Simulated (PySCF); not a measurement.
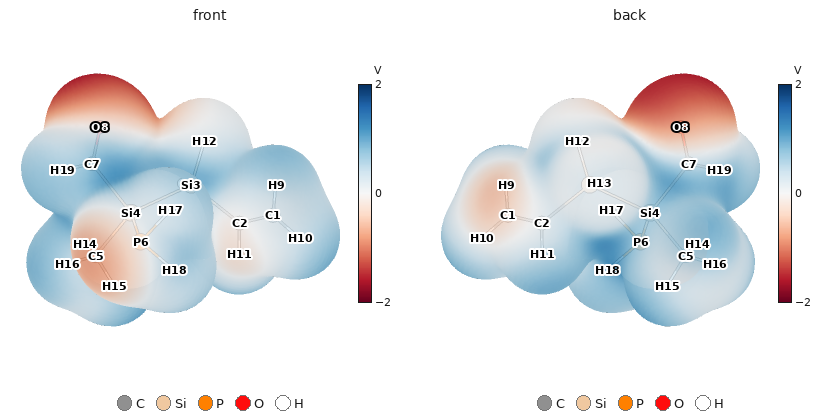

*C4H11OPSi2. The electrostatic potential painted on the density surface at 0.002 e/bohr³, seen from the front and from behind; the colour scale runs from red (negative) to blue (positive).*

Geometry: GFN2-xTB.

Computed with PySCF 2.14.0, PBE0/pcSseg-1, SCF density, gas phase, non-relativistic.

```
atom    x (Å)    y (Å)    z (Å)
   C   3.1512   0.4170  -0.8101
   C   2.3733  -0.3507  -0.0624
  Si   0.7937  -1.1941  -0.6593
  Si  -1.0372   0.0324   0.1603
   C  -1.6452  -0.4232   1.9209
   P  -0.9881   2.3004   0.1744
   C  -2.5246  -0.3282  -1.0129
   O  -2.4391  -1.0831  -1.9488
   H   2.9375   0.5913  -1.8525
   H   4.0373   0.9021  -0.4288
   H   2.6461  -0.4908   0.9777
   H   0.8269  -1.2431  -2.1233
   H   0.8019  -2.5660  -0.1308
   H  -1.8530  -1.4855   2.0087
   H  -0.8956  -0.1699   2.6652
   H  -2.5533   0.1188   2.1742
   H  -0.3836   2.4145  -1.0675
   H   0.2267   2.3669   0.8346
   H  -3.4850   0.2005  -0.8271
```

Q: Describe the electrostatic potential map.

A: The most negative region (about −1.6 V) lies over O8, the most positive (about +1.2 V) over Si3, Si4 and C7. O8 is a likely acceptor of a hydrogen bond.

Q: What dipole moment does the calculation give?

A: Its dipole moment is 2.63 D.

Time and hardware: the PBE0/pcSseg-1 NMR shielding run behind this (19 atoms in its input) needed 90 s on one thread of Arm Neoverse N1, with a peak memory of 0.94 GiB. The host was shared with other jobs.
